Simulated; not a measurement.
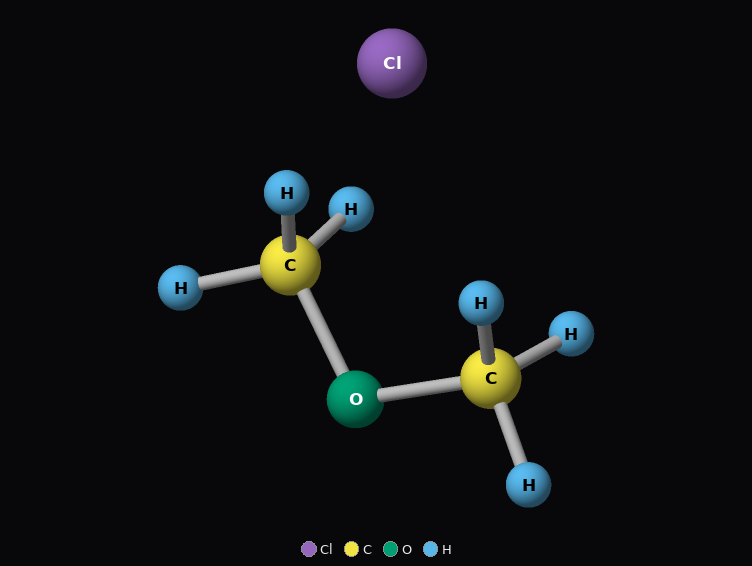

The species has charge −1 and is a spin singlet. Sticks follow a distance rule. Harmonic vibrations computed with RKS PBE0-D4/def2-TZVPD at a stationary point of the same level.

Question: Is this a minimum or a saddle point?

Answer: A minimum: no imaginary frequency, and the lowest mode lies at 89 cm⁻¹.

Question: How many vibrational modes are there, and where do they lie?

Answer: 24 modes: 89, 93, 118, 223, 238, 426, 962, 1129, 1169, 1201, 1208, 1277, 1458, 1469, 1477, 1494, 1503, 1519, 2950, 2958, 3028, 3028, 3099, 3103 cm⁻¹.

Time and hardware: the PBE0-D4/def2-TZVPD vibrational analysis behind this (10 atoms in its input) took 1.9 min of wall time on 4 threads (processor not recorded). The program was a development build.
